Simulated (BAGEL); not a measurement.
# SiH3F (SMILES F[SiH3]): PBE0/def2-TZVPP (density fitting with qzvpp-jkfit)

Aim: the energy change on altering one bond length of SiH3F at PBE0/def2-TZVPP (density fitting with qzvpp-jkfit), from 2 runs. 

The calculation is run with BAGEL 1.2.2.

18 further runs of the same task are left out: 1 that didn't finish, 17 set aside as unsound or not needed.

## (1) The system as given

SiH3F has 5 atoms, charge 0, and is taken as a singlet. SMILES: `F[SiH3]`. The shape is that of a PBE0-D4/def2-TZVP optimisation.

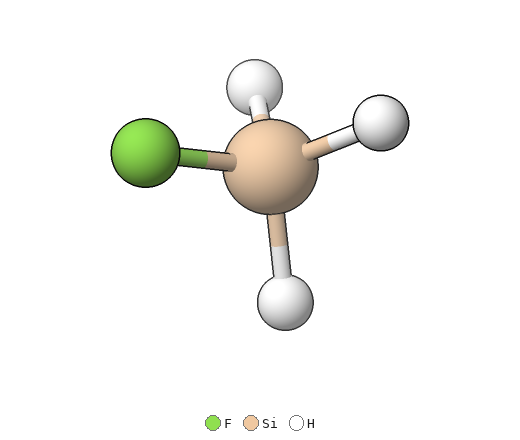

The structure, seen from a chosen angle (fluorine green, silicon light orange, hydrogen white).

## (2) The energy at PBE0/def2-TZVPP (density fitting with qzvpp-jkfit)

Input file job.json:

```json
{ "bagel" : [

{
  "title" : "molecule",
  "basis" : "tzvpp",
  "df_basis" : "qzvpp-jkfit",
  "angstrom" : "true",
  "geometry" : [
    { "atom" : "F", "xyz" : [      -1.274600,       0.162800,       0.858000 ] },
    { "atom" : "Si", "xyz" : [       0.043300,      -0.019300,      -0.030700 ] },
    { "atom" : "H", "xyz" : [      -0.367800,      -0.192600,      -1.443700 ] },
    { "atom" : "H", "xyz" : [       0.768600,      -1.217900,       0.451600 ] },
    { "atom" : "H", "xyz" : [       0.880500,       1.193400,       0.123400 ] }
  ]
},

{ "title" : "ks", "xc_func" : "pbe0" },

{ "title" : "print", "file" : "orbitals.molden", "orbitals" : "true" }

]}
```

The run is started by

```
$ BAGEL_NUM_THREADS=1 BAGEL job.json > job.out
```

The program printed:

```text
* using 1 threads per process

  ===============================================================
  ===============================================================

  *** Geometry ***

  { "atom" : "F", "xyz" : [     -2.408645,      0.307647,      1.621385 ] },
  { "atom" : "Si", "xyz" : [      0.081825,     -0.036472,     -0.058015 ] },
  { "atom" : "H", "xyz" : [     -0.695041,     -0.363961,     -2.728198 ] },
  { "atom" : "H", "xyz" : [      1.452444,     -2.301497,      0.853400 ] },
  { "atom" : "H", "xyz" : [      1.663904,      2.255199,      0.233192 ] },

  Number of auxiliary basis functions:      259

  Since a DF basis is specified, we compute 2- and 3-index integrals:
    o Being stored without compression. Storage requirement is 0.027 GB

  Number of basis functions:      115
  Number of electrons      :       26

    * METHOD: MOLECULE                             0.10

  *** Kohn-Sham DFT ***

    * Removing 6610 points whose weight is below 1.00e-10
    * Grid points: 67920

  === Nuclear Repulsion ===
    63.0428072243

       - DIIS with orbital gradients will be used.

  === KS iteration (pbe0 / tzvpp) ===
      0       -341.18592542          0.20941353           0.24
      1       -303.82839834          0.24311573           0.24
      2       -360.43618417          0.19096466           0.24
      3       -389.38748576          0.05021092           0.24
      4       -390.98662970          0.00821179           0.24
      5       -391.01160115          0.00432771           0.24
      6       -391.01782379          0.00162946           0.24
      7       -391.01879804          0.00026789           0.24
      8       -391.01882828          0.00002568           0.24
      9       -391.01882855          0.00000228           0.24
     10       -391.01882855          0.00000032           0.23
     11       -391.01882855          0.00000006           0.23
     12       -391.01882855          0.00000002           0.24
     13       -391.01882855          0.00000000           0.24
    * SCF iteration converged.

    * Permanent dipole moment:
           (   -0.413172,     0.057038,     0.278529) a.u.

    * METHOD: KS                                   3.71

    * METHOD: PRINT                                0.03

  ===============================================================
```

It took 4.2 s on 1 thread of Arm Neoverse V1, shared host; peak memory 0.36 GiB.

## (3) The distorted shape, same level

Input file calc.json:

```json
{ "bagel" : [

{
  "title" : "molecule",
  "basis" : "tzvpp",
  "df_basis" : "qzvpp-jkfit",
  "angstrom" : true,
  "geometry" : [
    { "atom" : "F", "xyz" : [   -0.781271,    0.370764,    2.553632 ] },
    { "atom" : "Si", "xyz" : [    0.536629,    0.188664,    1.664932 ] },
    { "atom" : "H", "xyz" : [   -0.367800,   -0.192600,   -1.443700 ] },
    { "atom" : "H", "xyz" : [    1.261929,   -1.009936,    2.147232 ] },
    { "atom" : "H", "xyz" : [    1.373829,    1.401364,    1.819032 ] }
  ]
},
{ "title" : "ks", "xc_func" : "pbe0" },
{ "title" : "print", "file" : "orbitals.molden", "orbitals" : true }

]}
```

The run is started by

```
$ BAGEL_NUM_THREADS=1 BAGEL calc.json > calc.out
```

The program printed:

```text
* using 1 threads per process

  ===============================================================
  ===============================================================

  *** Geometry ***

  { "atom" : "F", "xyz" : [     -1.476388,      0.700642,      4.825665 ] },
  { "atom" : "Si", "xyz" : [      1.014082,      0.356523,      3.146265 ] },
  { "atom" : "H", "xyz" : [     -0.695041,     -0.363961,     -2.728198 ] },
  { "atom" : "H", "xyz" : [      2.384700,     -1.908502,      4.057680 ] },
  { "atom" : "H", "xyz" : [      2.596161,      2.648194,      3.437472 ] },

  Number of auxiliary basis functions:      259

  Since a DF basis is specified, we compute 2- and 3-index integrals:
    o Being stored without compression. Storage requirement is 0.027 GB

  Number of basis functions:      115
  Number of electrons      :       26

    * METHOD: MOLECULE                             0.12

  *** Kohn-Sham DFT ***

    * Removing 5640 points whose weight is below 1.00e-10
    * Grid points: 68890

  === Nuclear Repulsion ===
    59.4120454618

       - DIIS with orbital gradients will be used.

  === KS iteration (pbe0 / tzvpp) ===
      0       -340.97163909          0.20752754           0.25
      1       -298.35909799          0.24201674           0.25
      2       -359.72373366          0.18824495           0.26
      3       -388.86528513          0.04711627           0.25
      4       -390.46916403          0.01981922           0.25
      5       -390.60579600          0.01086081           0.25
      6       -390.73592411          0.00845885           0.25
      7       -390.84572250          0.00181011           0.25
      8       -390.84126182          0.00245312           0.24
      9       -390.84303764          0.00214496           0.25
     10       -390.84374600          0.00200480           0.25
     11       -390.84799564          0.00058150           0.24
     12       -390.84835331          0.00012653           0.25
     13       -390.84837002          0.00002321           0.25
     14       -390.84837051          0.00000603           0.25
     15       -390.84837055          0.00000085           0.24
     16       -390.84837055          0.00000029           0.24
     17       -390.84837055          0.00000003           0.25
     18       -390.84837055          0.00000001           0.25
    * SCF iteration converged.

    * Permanent dipole moment:
           (   -0.698613,    -0.064472,    -0.711411) a.u.

    * METHOD: KS                                   5.09

    * METHOD: PRINT                                0.03

  ===============================================================
```

It took 5.4 s on 1 thread of Arm Neoverse V1, shared host; peak memory 0.37 GiB.

## (4) What came out

Level: PBE0/def2-TZVPP (density fitting with qzvpp-jkfit).

| quantity | value |
| --- | --- |
| first shape: total energy | -391.01883 Eh |
| first shape: dipole moment | 1.27 D |
| first shape: HOMO energy | -9.77 eV |
| first shape: LUMO energy | -0.13 eV |
| first shape: HOMO–LUMO gap | 9.64 eV |
| distorted shape: total energy | -390.84837 Eh |
| distorted shape: dipole moment | 2.54 D |
| distorted shape: HOMO energy | -6.71 eV |
| distorted shape: LUMO energy | -3.89 eV |
| distorted shape: HOMO–LUMO gap | 2.83 eV |
| energy change with the Si2–H3 bond stretched from 1.482 to 3.260 Å | 4.638 eV |

One bond (distorted shape) is far stretched, which a spin-restricted single reference describes badly; a broken-symmetry solution may lie lower. With the Si2–H3 bond stretched from 1.482 to 3.260 Å the energy rises by 4.64 eV (448 kJ/mol). A restricted reference can't describe the breaking bond well at this length.
